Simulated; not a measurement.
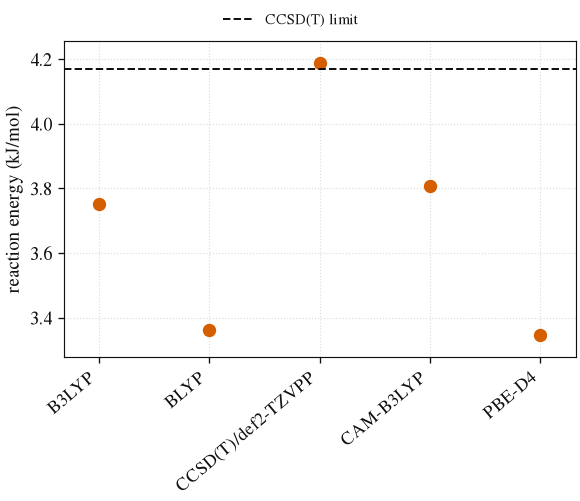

Electronic reaction energy of BGeH₄Br ([BH2][GeH2][Br]) + CH₅FGe ([CH3][GeH2][F]) → CH₅BrGe ([CH3][GeH2][Br]) + BGeH₄F ([BH2][GeH2][F]) (SMILES in brackets) at several levels (functionals in def2-TZVPP unless a basis is named), isolated molecules at PBE0-D4 triple-zeta geometries, minima by their frequencies, no zero-point or thermal terms. The line is frozen-core CCSD(T) at the basis limit (MP2 extrapolated from triple and quadruple zeta, plus CCSD(T) less MP2 in a smaller set). No dispersion term is added to B3LYP, BLYP and CAM-B3LYP. The distance of CCSD(T)/def2-TZVPP to the limit includes basis error.

What range do the values span, the line included?

From 3.3 kJ/mol (PBE-D4) to 4.2 kJ/mol (CCSD(T)/def2-TZVPP).

Which level comes closest to the line (CCSD(T) limit), and which misses most?

Closest CCSD(T)/def2-TZVPP (4.2 kJ/mol), against 4.2 kJ/mol; farthest PBE-D4 (3.3 kJ/mol).

Known limits of this run: no scalar relativity up to krypton; outer-core shells are correlated without core-valence functions, which makes the correlated values less sure.
